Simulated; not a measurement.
Molecular dynamics, with input and output: BH2ClO2 (part 1 of 6)

- system: BH2ClO2
- method: RKS PBE-D4/def2-SVP

It belongs to a series of runs on one base structure; here: dynamics from the start. Figures and captions count atoms from 1; the log counts them from 0 in places.

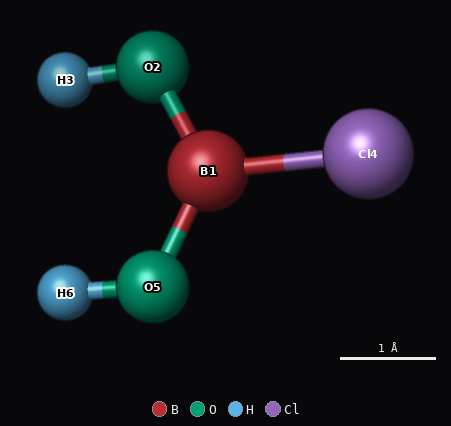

**Figure 1.** The structure as given in the input (ball-and-stick view, seen at a tilt; atoms are numbered from 1 in the order of the input). Bond lengths as drawn: B–Cl 1.77 Å, B–O 1.37 Å and H–O 0.97 Å.

### Input file
```yaml
crystal:
  periodic: [false, false, false]
  atoms:
    - { symbol: B, position_ang: [0.00709, -0.112302, -0.026202] }
    - { symbol: O, position_ang: [0.006391, -0.079542, 1.340747] }
    - { symbol: H, position_ang: [-0.862245, -0.246759, 1.746017] }
    - { symbol: Cl, position_ang: [1.55988, 0.195421, -0.828634] }
    - { symbol: O, position_ang: [-1.063837, -0.361001, -0.840015] }
    - { symbol: H, position_ang: [-1.89788, -0.523918, -0.366313] }
basis:
  gaussian: { orbitals: def2-SVP }
hamiltonian:
  xc: pbe
  dispersion: d4
md:
  timestep: 0.5
  n_steps: 250
  ensemble: nvt_nose_hoover
  temperature: 300.0
  initial_velocities: maxwell_boltzmann
  seed: 513338
  nose_hoover: { tau: 20.0, chain_length: 1 }
  masses: [{ species: H, mass: 2.014 }]
```

Hardware: 1 thread of Intel Xeon (Sapphire Rapids), 32 GiB of memory available, shared host.

Launch command:
```bash
dft run input.yaml --threads 1 --pin off --max-ram 2048MiB --backend cpu --events-out ev --progress --plain --runs-dir out
```

### Log
```
Engine: dft, x86_64-unknown-linux-gnu
Functional definition: PBE
  parameter kappa = 0.804
  parameter beta = 0.06672455060314922
  exchange = pbe_x(kappa = kappa, mu = beta*pi^2/3)
  correlation = pbe_c(beta = beta)
751 factors; their error is unknown
mean field evaluation 1: about -17303.7531 eV, gradient 6.7e1 eV
mean field evaluation 2: about -17284.5372 eV, gradient 1.2e2 eV
mean field evaluation 4: about -17311.4618 eV, gradient 3.1e0 eV
mean field evaluation 8: about -17311.4871 eV, gradient 3.4e-2 eV
mean field evaluation 16: about -17311.4588 eV, gradient 2.6e-5 eV
mean field -17311.45883425 eV, -636.1843780305 hartree, gradient 2.6e-5 eV, S^2 0.000000; 0 other end points of the search recorded, 0 dependent functions left out
the calculation of the forces begins
reference -17311.45885974 eV, -636.1843789672 hartree; 20, 20 occupied and 50, 50 virtual orbitals, 751 factors
md step     0: t =     0.00 fs  T =   300.0 K  F+E_penalty+E_count = -17311.55777039 eV  E_kin = 0.155112 eV  conserved = -17311.40265840 eV  (24 SCF iters)
these checks for a lower state are left out or cut short: starts, cluster_reference, orbital_swaps, neighbouring_geometries, increment
751 factors; their error is unknown
mean field -17311.45730302 eV, -636.1843217589 hartree, gradient 2.3e-5 eV, S^2 0.000000; 0 other end points of the search recorded, 0 dependent functions left out
the calculation of the forces begins
reference -17311.45732849 eV, -636.1843226949 hartree; 20, 20 occupied and 50, 50 virtual orbitals, 751 factors
md step     1: t =     0.50 fs  T =   297.1 K  F+E_penalty+E_count = -17311.55621767 eV  E_kin = 0.153597 eV  conserved = -17311.40262137 eV  (27 SCF iters)
[... from here on the SCF iterations and repeated set-up lines of each step are left out, up to the last step ...]
md step     2: t =     1.00 fs  T =   289.2 K  F+E_penalty+E_count = -17311.55206867 eV  E_kin = 0.149526 eV  conserved = -17311.40254558 eV  (27 SCF iters)
md step     3: t =     1.50 fs  T =   278.5 K  F+E_penalty+E_count = -17311.54644743 eV  E_kin = 0.144009 eV  conserved = -17311.40245043 eV  (27 SCF iters)
md step     4: t =     2.00 fs  T =   267.8 K  F+E_penalty+E_count = -17311.54077602 eV  E_kin = 0.138444 eV  conserved = -17311.40236518 eV  (27 SCF iters)
md step     5: t =     2.50 fs  T =   259.3 K  F+E_penalty+E_count = -17311.53633016 eV  E_kin = 0.134084 eV  conserved = -17311.40231851 eV  (27 SCF iters)
md step     6: t =     3.00 fs  T =   254.6 K  F+E_penalty+E_count = -17311.53380744 eV  E_kin = 0.131613 eV  conserved = -17311.40232623 eV  (26 SCF iters)
md step     7: t =     3.50 fs  T =   253.2 K  F+E_penalty+E_count = -17311.53309065 eV  E_kin = 0.130923 eV  conserved = -17311.40238381 eV  (26 SCF iters)
md step     8: t =     4.00 fs  T =   253.7 K  F+E_penalty+E_count = -17311.53331469 eV  E_kin = 0.131172 eV  conserved = -17311.40246854 eV  (27 SCF iters)
md step     9: t =     4.50 fs  T =   253.6 K  F+E_penalty+E_count = -17311.53320593 eV  E_kin = 0.131116 eV  conserved = -17311.40254992 eV  (27 SCF iters)
md step    10: t =     5.00 fs  T =   250.6 K  F+E_penalty+E_count = -17311.53154173 eV  E_kin = 0.129560 eV  conserved = -17311.40260191 eV  (27 SCF iters)
md step    11: t =     5.50 fs  T =   243.2 K  F+E_penalty+E_count = -17311.52754643 eV  E_kin = 0.125737 eV  conserved = -17311.40261171 eV  (27 SCF iters)
md step    12: t =     6.00 fs  T =   231.2 K  F+E_penalty+E_count = -17311.52109577 eV  E_kin = 0.119522 eV  conserved = -17311.40258035 eV  (27 SCF iters)
md step    13: t =     6.50 fs  T =   215.5 K  F+E_penalty+E_count = -17311.51270559 eV  E_kin = 0.111419 eV  conserved = -17311.40251947 eV  (27 SCF iters)
md step    14: t =     7.00 fs  T =   198.0 K  F+E_penalty+E_count = -17311.50335440 eV  E_kin = 0.102388 eV  conserved = -17311.40244584 eV  (27 SCF iters)
md step    15: t =     7.50 fs  T =   181.0 K  F+E_penalty+E_count = -17311.49422381 eV  E_kin = 0.093595 eV  conserved = -17311.40237619 eV  (27 SCF iters)
md step    16: t =     8.00 fs  T =   166.6 K  F+E_penalty+E_count = -17311.48643359 eV  E_kin = 0.086146 eV  conserved = -17311.40232409 eV  (27 SCF iters)
md step    17: t =     8.50 fs  T =   156.4 K  F+E_penalty+E_count = -17311.48082207 eV  E_kin = 0.080876 eV  conserved = -17311.40229893 eV  (25 SCF iters)
md step    18: t =     9.00 fs  T =   151.2 K  F+E_penalty+E_count = -17311.47779583 eV  E_kin = 0.078192 eV  conserved = -17311.40230488 eV  (27 SCF iters)
md step    19: t =     9.50 fs  T =   150.9 K  F+E_penalty+E_count = -17311.47725955 eV  E_kin = 0.078009 eV  conserved = -17311.40234121 eV  (27 SCF iters)
md step    20: t =    10.00 fs  T =   154.3 K  F+E_penalty+E_count = -17311.47862670 eV  E_kin = 0.079759 eV  conserved = -17311.40240223 eV  (27 SCF iters)
md step    21: t =    10.50 fs  T =   159.5 K  F+E_penalty+E_count = -17311.48091267 eV  E_kin = 0.082475 eV  conserved = -17311.40247707 eV  (27 SCF iters)
md step    22: t =    11.00 fs  T =   164.3 K  F+E_penalty+E_count = -17311.48290970 eV  E_kin = 0.084969 eV  conserved = -17311.40255030 eV  (27 SCF iters)
md step    23: t =    11.50 fs  T =   166.5 K  F+E_penalty+E_count = -17311.48343377 eV  E_kin = 0.086070 eV  conserved = -17311.40260379 eV  (27 SCF iters)
md step    24: t =    12.00 fs  T =   164.2 K  F+E_penalty+E_count = -17311.48161280 eV  E_kin = 0.084911 eV  conserved = -17311.40262025 eV  (27 SCF iters)
md step    25: t =    12.50 fs  T =   157.0 K  F+E_penalty+E_count = -17311.47715711 eV  E_kin = 0.081192 eV  conserved = -17311.40258899 eV  (27 SCF iters)
md step    26: t =    13.00 fs  T =   145.7 K  F+E_penalty+E_count = -17311.47052281 eV  E_kin = 0.075347 eV  conserved = -17311.40251216 eV  (28 SCF iters)
md step    27: t =    13.50 fs  T =   132.5 K  F+E_penalty+E_count = -17311.46287529 eV  E_kin = 0.068503 eV  conserved = -17311.40240815 eV  (27 SCF iters)
md step    28: t =    14.00 fs  T =   120.3 K  F+E_penalty+E_count = -17311.45580391 eV  E_kin = 0.062213 eV  conserved = -17311.40230865 eV  (27 SCF iters)
md step    29: t =    14.50 fs  T =   112.1 K  F+E_penalty+E_count = -17311.45083682 eV  E_kin = 0.057979 eV  conserved = -17311.40224791 eV  (27 SCF iters)
md step    30: t =    15.00 fs  T =   109.8 K  F+E_penalty+E_count = -17311.44891756 eV  E_kin = 0.056746 eV  conserved = -17311.40224819 eV  (28 SCF iters)
md step    31: t =    15.50 fs  T =   113.3 K  F+E_penalty+E_count = -17311.45006047 eV  E_kin = 0.058563 eV  conserved = -17311.40230915 eV  (26 SCF iters)
md step    32: t =    16.00 fs  T =   121.0 K  F+E_penalty+E_count = -17311.45334353 eV  E_kin = 0.062568 eV  conserved = -17311.40240786 eV  (26 SCF iters)
md step    33: t =    16.50 fs  T =   130.1 K  F+E_penalty+E_count = -17311.45724250 eV  E_kin = 0.067292 eV  conserved = -17311.40250949 eV  (27 SCF iters)
md step    34: t =    17.00 fs  T =   137.6 K  F+E_penalty+E_count = -17311.46015397 eV  E_kin = 0.071169 eV  conserved = -17311.40258204 eV  (27 SCF iters)
md step    35: t =    17.50 fs  T =   141.2 K  F+E_penalty+E_count = -17311.46088921 eV  E_kin = 0.073008 eV  conserved = -17311.40260725 eV  (27 SCF iters)
md step    36: t =    18.00 fs  T =   139.8 K  F+E_penalty+E_count = -17311.45897234 eV  E_kin = 0.072301 eV  conserved = -17311.40258355 eV  (25 SCF iters)
md step    37: t =    18.50 fs  T =   134.0 K  F+E_penalty+E_count = -17311.45468751 eV  E_kin = 0.069281 eV  conserved = -17311.40252249 eV  (27 SCF iters)
md step    38: t =    19.00 fs  T =   125.3 K  F+E_penalty+E_count = -17311.44892060 eV  E_kin = 0.064780 eV  conserved = -17311.40244225 eV  (27 SCF iters)
md step    39: t =    19.50 fs  T =   116.0 K  F+E_penalty+E_count = -17311.44288761 eV  E_kin = 0.059976 eV  conserved = -17311.40236167 eV  (27 SCF iters)
md step    40: t =    20.00 fs  T =   108.5 K  F+E_penalty+E_count = -17311.43783980 eV  E_kin = 0.056106 eV  conserved = -17311.40229697 eV  (27 SCF iters)
md step    41: t =    20.50 fs  T =   104.8 K  F+E_penalty+E_count = -17311.43480516 eV  E_kin = 0.054211 eV  conserved = -17311.40225930 eV  (26 SCF iters)
md step    42: t =    21.00 fs  T =   106.3 K  F+E_penalty+E_count = -17311.43439903 eV  E_kin = 0.054944 eV  conserved = -17311.40225485 eV  (27 SCF iters)
md step    43: t =    21.50 fs  T =   113.1 K  F+E_penalty+E_count = -17311.43671291 eV  E_kin = 0.058453 eV  conserved = -17311.40228473 eV  (27 SCF iters)
md step    44: t =    22.00 fs  T =   124.4 K  F+E_penalty+E_count = -17311.44128456 eV  E_kin = 0.064338 eV  conserved = -17311.40234495 eV  (27 SCF iters)
md step    45: t =    22.50 fs  T =   138.7 K  F+E_penalty+E_count = -17311.44715276 eV  E_kin = 0.071696 eV  conserved = -17311.40242633 eV  (27 SCF iters)
md step    46: t =    23.00 fs  T =   153.3 K  F+E_penalty+E_count = -17311.45300058 eV  E_kin = 0.079251 eV  conserved = -17311.40251366 eV  (27 SCF iters)
md step    47: t =    23.50 fs  T =   165.5 K  F+E_penalty+E_count = -17311.45739154 eV  E_kin = 0.085578 eV  conserved = -17311.40258759 eV  (27 SCF iters)
md step    48: t =    24.00 fs  T =   172.9 K  F+E_penalty+E_count = -17311.45908073 eV  E_kin = 0.089412 eV  conserved = -17311.40262651 eV  (27 SCF iters)
md step    49: t =    24.50 fs  T =   174.0 K  F+E_penalty+E_count = -17311.45735753 eV  E_kin = 0.089988 eV  conserved = -17311.40261297 eV  (27 SCF iters)
md step    50: t =    25.00 fs  T =   168.9 K  F+E_penalty+E_count = -17311.45232743 eV  E_kin = 0.087336 eV  conserved = -17311.40254098 eV  (27 SCF iters)
md step    51: t =    25.50 fs  T =   159.4 K  F+E_penalty+E_count = -17311.44501349 eV  E_kin = 0.082394 eV  conserved = -17311.40242337 eV  (27 SCF iters)
md step    52: t =    26.00 fs  T =   148.6 K  F+E_penalty+E_count = -17311.43716834 eV  E_kin = 0.076841 eV  conserved = -17311.40229245 eV  (27 SCF iters)
md step    53: t =    26.50 fs  T =   140.5 K  F+E_penalty+E_count = -17311.43078129 eV  E_kin = 0.072630 eV  conserved = -17311.40219197 eV  (27 SCF iters)
md step    54: t =    27.00 fs  T =   138.0 K  F+E_penalty+E_count = -17311.42740978 eV  E_kin = 0.071339 eV  conserved = -17311.40215900 eV  (27 SCF iters)
md step    55: t =    27.50 fs  T =   142.3 K  F+E_penalty+E_count = -17311.42759921 eV  E_kin = 0.073590 eV  conserved = -17311.40220619 eV  (25 SCF iters)
md step    56: t =    28.00 fs  T =   152.4 K  F+E_penalty+E_count = -17311.43065893 eV  E_kin = 0.078809 eV  conserved = -17311.40231484 eV  (27 SCF iters)
md step    57: t =    28.50 fs  T =   165.2 K  F+E_penalty+E_count = -17311.43490819 eV  E_kin = 0.085424 eV  conserved = -17311.40244376 eV  (27 SCF iters)
md step    58: t =    29.00 fs  T =   176.8 K  F+E_penalty+E_count = -17311.43827613 eV  E_kin = 0.091423 eV  conserved = -17311.40254816 eV  (28 SCF iters)
md step    59: t =    29.50 fs  T =   183.8 K  F+E_penalty+E_count = -17311.43898473 eV  E_kin = 0.095014 eV  conserved = -17311.40259723 eV  (27 SCF iters)
md step    60: t =    30.00 fs  T =   184.0 K  F+E_penalty+E_count = -17311.43605001 eV  E_kin = 0.095132 eV  conserved = -17311.40258190 eV  (27 SCF iters)
md step    61: t =    30.50 fs  T =   177.3 K  F+E_penalty+E_count = -17311.42946818 eV  E_kin = 0.091648 eV  conserved = -17311.40251240 eV  (27 SCF iters)
md step    62: t =    31.00 fs  T =   165.0 K  F+E_penalty+E_count = -17311.42010495 eV  E_kin = 0.085302 eV  conserved = -17311.40241013 eV  (27 SCF iters)
md step    63: t =    31.50 fs  T =   149.8 K  F+E_penalty+E_count = -17311.40939664 eV  E_kin = 0.077432 eV  conserved = -17311.40229909 eV  (27 SCF iters)
md step    64: t =    32.00 fs  T =   134.7 K  F+E_penalty+E_count = -17311.39898722 eV  E_kin = 0.069631 eV  conserved = -17311.40220098 eV  (27 SCF iters)
md step    65: t =    32.50 fs  T =   122.7 K  F+E_penalty+E_count = -17311.39038870 eV  E_kin = 0.063419 eV  conserved = -17311.40213117 eV  (28 SCF iters)
md step    66: t =    33.00 fs  T =   116.0 K  F+E_penalty+E_count = -17311.38471654 eV  E_kin = 0.059972 eV  conserved = -17311.40209959 eV  (28 SCF iters)
md step    67: t =    33.50 fs  T =   115.9 K  F+E_penalty+E_count = -17311.38250958 eV  E_kin = 0.059932 eV  conserved = -17311.40211049 eV  (27 SCF iters)
md step    68: t =    34.00 fs  T =   122.4 K  F+E_penalty+E_count = -17311.38363680 eV  E_kin = 0.063291 eV  conserved = -17311.40216291 eV  (28 SCF iters)
md step    69: t =    34.50 fs  T =   134.2 K  F+E_penalty+E_count = -17311.38728973 eV  E_kin = 0.069365 eV  conserved = -17311.40225035 eV  (27 SCF iters)
md step    70: t =    35.00 fs  T =   148.6 K  F+E_penalty+E_count = -17311.39206852 eV  E_kin = 0.076849 eV  conserved = -17311.40235986 eV  (27 SCF iters)
md step    71: t =    35.50 fs  T =   162.5 K  F+E_penalty+E_count = -17311.39617812 eV  E_kin = 0.083994 eV  conserved = -17311.40247125 eV  (27 SCF iters)
md step    72: t =    36.00 fs  T =   172.0 K  F+E_penalty+E_count = -17311.39774846 eV  E_kin = 0.088912 eV  conserved = -17311.40255709 eV  (27 SCF iters)
md step    73: t =    36.50 fs  T =   174.1 K  F+E_penalty+E_count = -17311.39527198 eV  E_kin = 0.090006 eV  conserved = -17311.40258707 eV  (27 SCF iters)
md step    74: t =    37.00 fs  T =   167.3 K  F+E_penalty+E_count = -17311.38809515 eV  E_kin = 0.086480 eV  conserved = -17311.40253635 eV  (25 SCF iters)
md step    75: t =    37.50 fs  T =   152.3 K  F+E_penalty+E_count = -17311.37682664 eV  E_kin = 0.078766 eV  conserved = -17311.40239862 eV  (27 SCF iters)
md step    76: t =    38.00 fs  T =   132.9 K  F+E_penalty+E_count = -17311.36345677 eV  E_kin = 0.068691 eV  conserved = -17311.40219877 eV  (27 SCF iters)
md step    77: t =    38.50 fs  T =   114.4 K  F+E_penalty+E_count = -17311.35099694 eV  E_kin = 0.059163 eV  conserved = -17311.40199420 eV  (27 SCF iters)
md step    78: t =    39.00 fs  T =   103.2 K  F+E_penalty+E_count = -17311.34260999 eV  E_kin = 0.053356 eV  conserved = -17311.40185810 eV  (27 SCF iters)
md step    79: t =    39.50 fs  T =   103.7 K  F+E_penalty+E_count = -17311.34048126 eV  E_kin = 0.053605 eV  conserved = -17311.40184620 eV  (27 SCF iters)
md step    80: t =    40.00 fs  T =   117.0 K  F+E_penalty+E_count = -17311.34492076 eV  E_kin = 0.060494 eV  conserved = -17311.40196609 eV  (27 SCF iters)
md step    81: t =    40.50 fs  T =   140.4 K  F+E_penalty+E_count = -17311.35416279 eV  E_kin = 0.072577 eV  conserved = -17311.40217063 eV  (27 SCF iters)
md step    82: t =    41.00 fs  T =   168.1 K  F+E_penalty+E_count = -17311.36499113 eV  E_kin = 0.086897 eV  conserved = -17311.40238196 eV  (27 SCF iters)
md step    83: t =    41.50 fs  T =   193.5 K  F+E_penalty+E_count = -17311.37387893 eV  E_kin = 0.100031 eV  conserved = -17311.40252803 eV  (27 SCF iters)
md step    84: t =    42.00 fs  T =   211.2 K  F+E_penalty+E_count = -17311.37811250 eV  E_kin = 0.109186 eV  conserved = -17311.40256995 eV  (27 SCF iters)
md step    85: t =    42.50 fs  T =   218.4 K  F+E_penalty+E_count = -17311.37647507 eV  E_kin = 0.112924 eV  conserved = -17311.40250770 eV  (27 SCF iters)
md step    86: t =    43.00 fs  T =   215.4 K  F+E_penalty+E_count = -17311.36936252 eV  E_kin = 0.111355 eV  conserved = -17311.40236879 eV  (27 SCF iters)
md step    87: t =    43.50 fs  T =   204.8 K  F+E_penalty+E_count = -17311.35845774 eV  E_kin = 0.105902 eV  conserved = -17311.40219172 eV  (27 SCF iters)
md step    88: t =    44.00 fs  T =   191.1 K  F+E_penalty+E_count = -17311.34619094 eV  E_kin = 0.098826 eV  conserved = -17311.40201346 eV  (27 SCF iters)
md step    89: t =    44.50 fs  T =   179.3 K  F+E_penalty+E_count = -17311.33517941 eV  E_kin = 0.092698 eV  conserved = -17311.40186247 eV  (27 SCF iters)
md step    90: t =    45.00 fs  T =   173.9 K  F+E_penalty+E_count = -17311.32775873 eV  E_kin = 0.089939 eV  conserved = -17311.40175783 eV  (26 SCF iters)
md step    91: t =    45.50 fs  T =   178.8 K  F+E_penalty+E_count = -17311.32563774 eV  E_kin = 0.092463 eV  conserved = -17311.40171063 eV  (26 SCF iters)
md step    92: t =    46.00 fs  T =   196.1 K  F+E_penalty+E_count = -17311.32966850 eV  E_kin = 0.101412 eV  conserved = -17311.40172584 eV  (26 SCF iters)
md step    93: t =    46.50 fs  T =   226.2 K  F+E_penalty+E_count = -17311.33971129 eV  E_kin = 0.116979 eV  conserved = -17311.40180325 eV  (25 SCF iters)
md step    94: t =    47.00 fs  T =   267.5 K  F+E_penalty+E_count = -17311.35458746 eV  E_kin = 0.138308 eV  conserved = -17311.40193632 eV  (27 SCF iters)
md step    95: t =    47.50 fs  T =   316.2 K  F+E_penalty+E_count = -17311.37214042 eV  E_kin = 0.163493 eV  conserved = -17311.40210973 eV  (27 SCF iters)
md step    96: t =    48.00 fs  T =   367.0 K  F+E_penalty+E_count = -17311.38945266 eV  E_kin = 0.189745 eV  conserved = -17311.40229522 eV  (27 SCF iters)
md step    97: t =    48.50 fs  T =   413.5 K  F+E_penalty+E_count = -17311.40328561 eV  E_kin = 0.213794 eV  conserved = -17311.40244857 eV  (27 SCF iters)
md step    98: t =    49.00 fs  T =   449.9 K  F+E_penalty+E_count = -17311.41078777 eV  E_kin = 0.232602 eV  conserved = -17311.40251300 eV  (27 SCF iters)
md step    99: t =    49.50 fs  T =   472.5 K  F+E_penalty+E_count = -17311.41041771 eV  E_kin = 0.244314 eV  conserved = -17311.40243403 eV  (27 SCF iters)
md step   100: t =    50.00 fs  T =   482.0 K  F+E_penalty+E_count = -17311.40284159 eV  E_kin = 0.249232 eV  conserved = -17311.40218910 eV  (27 SCF iters)
md step   101: t =    50.50 fs  T =   484.1 K  F+E_penalty+E_count = -17311.39134205 eV  E_kin = 0.250310 eV  conserved = -17311.40182173 eV  (27 SCF iters)
md step   102: t =    51.00 fs  T =   488.7 K  F+E_penalty+E_count = -17311.38121461 eV  E_kin = 0.252652 eV  conserved = -17311.40145305 eV  (27 SCF iters)
md step   103: t =    51.50 fs  T =   506.3 K  F+E_penalty+E_count = -17311.37797401 eV  E_kin = 0.261794 eV  conserved = -17311.40124151 eV  (27 SCF iters)
md step   104: t =    52.00 fs  T =   544.1 K  F+E_penalty+E_count = -17311.38495621 eV  E_kin = 0.281330 eV  conserved = -17311.40129595 eV  (27 SCF iters)
md step   105: t =    52.50 fs  T =   601.7 K  F+E_penalty+E_count = -17311.40157954 eV  E_kin = 0.311093 eV  conserved = -17311.40160207 eV  (27 SCF iters)
md step   106: t =    53.00 fs  T =   671.1 K  F+E_penalty+E_count = -17311.42337681 eV  E_kin = 0.346986 eV  conserved = -17311.40202540 eV  (27 SCF iters, 3 dispersion substeps)
md step   107: t =    53.50 fs  T =   740.0 K  F+E_penalty+E_count = -17311.44384090 eV  E_kin = 0.382619 eV  conserved = -17311.40239186 eV  (26 SCF iters, 3 dispersion substeps)
md step   108: t =    54.00 fs  T =   796.4 K  F+E_penalty+E_count = -17311.45699340 eV  E_kin = 0.411776 eV  conserved = -17311.40257935 eV  (26 SCF iters, 3 dispersion substeps)
md step   109: t =    54.50 fs  T =   832.5 K  F+E_penalty+E_count = -17311.45933910 eV  E_kin = 0.430450 eV  conserved = -17311.40255762 eV  (26 SCF iters, 3 dispersion substeps)
md step   110: t =    55.00 fs  T =   846.5 K  F+E_penalty+E_count = -17311.45052725 eV  E_kin = 0.437681 eV  conserved = -17311.40237053 eV  (26 SCF iters, 3 dispersion substeps)
md step   111: t =    55.50 fs  T =   841.8 K  F+E_penalty+E_count = -17311.43287028 eV  E_kin = 0.435258 eV  conserved = -17311.40209324 eV  (26 SCF iters, 3 dispersion substeps)
md step   112: t =    56.00 fs  T =   825.4 K  F+E_penalty+E_count = -17311.41029076 eV  E_kin = 0.426776 eV  conserved = -17311.40179791 eV  (25 SCF iters, 3 dispersion substeps)
md step   113: t =    56.50 fs  T =   805.6 K  F+E_penalty+E_count = -17311.38722258 eV  E_kin = 0.416549 eV  conserved = -17311.40153612 eV  (26 SCF iters, 3 dispersion substeps)
md step   114: t =    57.00 fs  T =   790.5 K  F+E_penalty+E_count = -17311.36775523 eV  E_kin = 0.408717 eV  conserved = -17311.40133805 eV  (26 SCF iters, 3 dispersion substeps)
md step   115: t =    57.50 fs  T =   786.5 K  F+E_penalty+E_count = -17311.35508267 eV  E_kin = 0.406627 eV  conserved = -17311.40121775 eV  (27 SCF iters, 3 dispersion substeps)
md step   116: t =    58.00 fs  T =   797.7 K  F+E_penalty+E_count = -17311.35120173 eV  E_kin = 0.412458 eV  conserved = -17311.40117994 eV  (26 SCF iters, 3 dispersion substeps)
md step   117: t =    58.50 fs  T =   825.9 K  F+E_penalty+E_count = -17311.35677153 eV  E_kin = 0.427020 eV  conserved = -17311.40122497 eV  (27 SCF iters, 3 dispersion substeps)
md step   118: t =    59.00 fs  T =   869.7 K  F+E_penalty+E_count = -17311.37106397 eV  E_kin = 0.449658 eV  conserved = -17311.40135065 eV  (26 SCF iters, 3 dispersion substeps)
```

Cost: the PBE-D4/def2-SVP dynamics run behind this (6 atoms in its input) took 4 min (wall time) on one thread of Intel Xeon Platinum 8488C (Sapphire Rapids). The machine was shared with other jobs. The program was a development build.
